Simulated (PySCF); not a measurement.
**CNO3Re: density, localisation and related maps**

```xyz
6

Re    0.0979   -0.0979    0.0979
O     1.0552    0.9146    1.0552
O    -0.9146   -1.0552    1.0552
O     1.0552   -1.0552   -0.9146
C    -1.0854    1.0854   -1.0854
N    -1.7564    1.7564   -1.7564
```

Core potentials replace the inner electrons of Re.

Theory: RKS PBE0, Re def2-SVP with ECP60, O def2-SVP, C def2-SVP, N def2-SVP; non-relativistic Hamiltonian with scalar-relativistic core potentials where named; density fitting (PySCF).

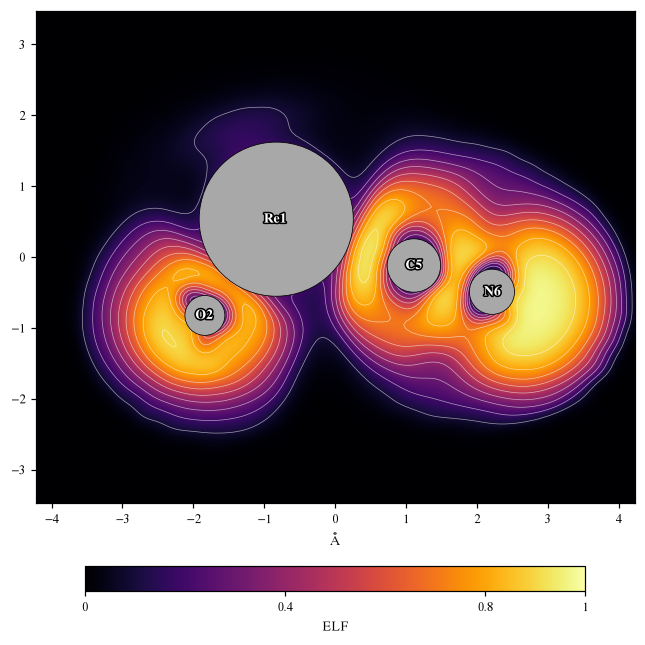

Figure 1. Electron localisation function on the plane of atoms O2, Re1 and C5. Grey discs cover the atomic cores.

Question: Read the bonding off the picture.

Answer: The section cuts through Re, O, C and N sites.
C–N (1.16 Å): the ELF peaks at about 0.85 between the atoms; a short, multiple covalent bond.
Re–O (1.69 Å): the ELF peaks at about 0.75 in the valence shell of O, 0.5 Å from its nucleus, and drops to about 0.35 between the two atoms.
C–Re (2.05 Å): the ELF peaks at about 0.90 in the valence shell of C, 0.7 Å from its nucleus, and is about 0.45 at the midpoint.
The ELF also peaks beside N6, away from the bonds: lone-pair regions.

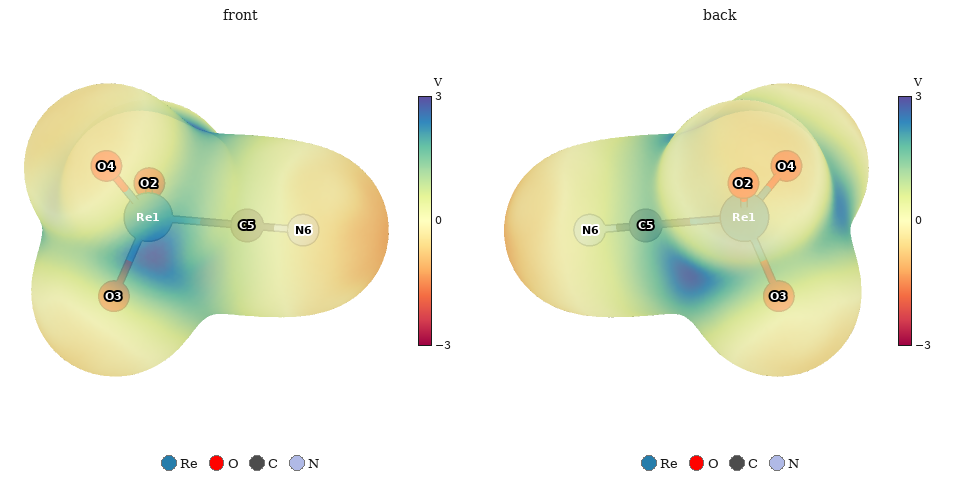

Figure 2. The electrostatic potential painted on the density surface at 0.002 e/bohr³, seen from the front and from behind; red is negative and blue positive.

Question: Which sites attract a positive test charge, and which a negative one?

Answer: A positive charge is drawn to the negative regions and a negative charge to the positive ones. The most negative region (about −1.0 V) lies over N6, the most positive (about +2.7 V) over Re1. N6 is a likely acceptor of a hydrogen bond.

Question: What dipole moment does the calculation give?

Answer: Its dipole moment is 0.72 D.

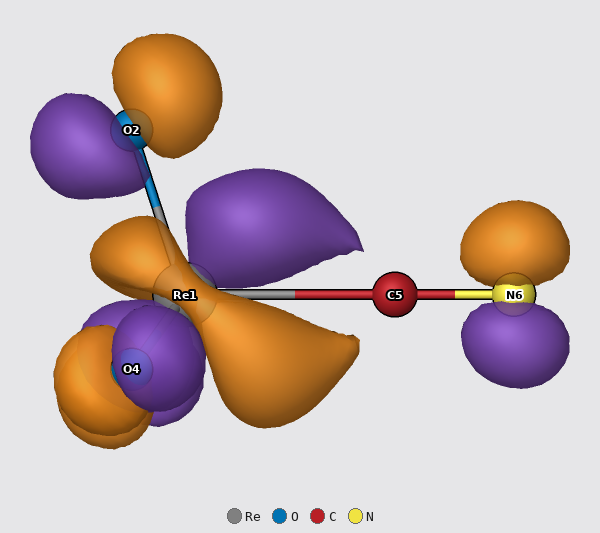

Figure 3. The LUMO at ±0.15 Å⁻³ᐟ² (orange and purple are the two phases), seen from one side.

Question: Describe this orbital and give its energy.

Answer: It lies mainly on Re1 (about 45 %), O2 (about 20 %), N6 (about 10 %), O3 (about 10 %), O4 (about 10 %) and C5 (about 5 %). It is one of a degenerate set, so its orientation is arbitrary. Its energy is −4.33 eV.

Run time: the PySCF run behind this (6 atoms in its input) needed 72 s of wall time on 2 threads of AMD EPYC (Zen 3). The host was shared with other jobs, which can slow a run.
